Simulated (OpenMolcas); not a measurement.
**A ladder of methods for CH6FNSi (SMILES CN[SiH2]F)**

CH6FNSi: 10 atoms, total charge 0, spin state singlet. As SMILES, `CN[SiH2]F`. Geometry: relaxed at PBE0-D4/def2-TZVP. This is one conformer, not always the lowest.

```xyz
10

C    -0.8498    0.8572   -0.7091
N    -0.5092   -0.0784    0.3430
Si    1.0258   -0.7404    0.6109
F     1.4449   -1.9043   -0.4134
H    -1.3105    0.3736   -1.5777
H    -1.5320    1.6303   -0.3442
H     0.0558    1.3606   -1.0553
H    -1.3073   -0.5184    0.7725
H     1.0285   -1.3562    1.9568
H     2.0367    0.3247    0.4196
```

Each level gives the vertical ionisation energy (to the doublet cation) (eV). The values are calculated.

```tsv
level	kind	program	value (eV)	less CCSD(T)/cc-pVDZ
HF/cc-pVDZ	Hartree–Fock	OpenMolcas	8.45	-0.97
PBE/cc-pVDZ	GGA	OpenMolcas	9.33	-0.09
revPBE/cc-pVDZ	GGA	OpenMolcas	9.28	-0.14
M06-L/cc-pVDZ	meta-GGA	OpenMolcas	9.42	0.00
r2SCAN/cc-pVDZ	meta-GGA	OpenMolcas	9.37	-0.05
BHLYP/cc-pVDZ	global hybrid	OpenMolcas	9.41	-0.01
PBE0/cc-pVDZ	global hybrid	OpenMolcas	9.47	+0.05
CCSD(T)/cc-pVDZ, open shells restricted	coupled cluster or CI	OpenMolcas	9.42	0.00
```

CCSD(T)/cc-pVDZ, open shells restricted is the highest level here, not the true value. The values span 8.45 to 9.47 eV.

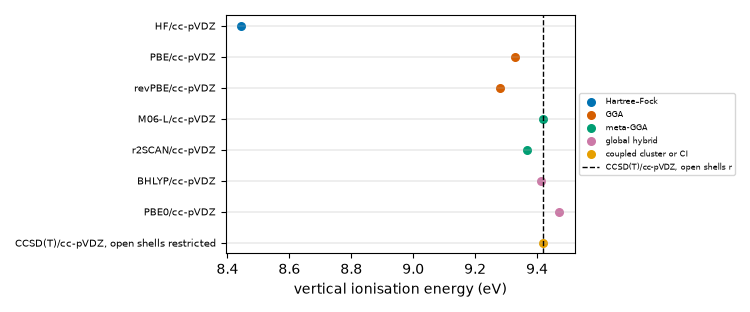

The values of the table, level by level.

Cost: 16 timed runs behind this (inputs of 10 atoms) took 12 s to 3.1 min of wall time each (median 83 s), on one thread of AMD EPYC 7R43 (Zen 3) or Intel Xeon Platinum 8259CL (Skylake/Cascade Lake). Launch command of the longest: `pymolcas test.input > test.log`. The hosts were shared, so the times are rough.
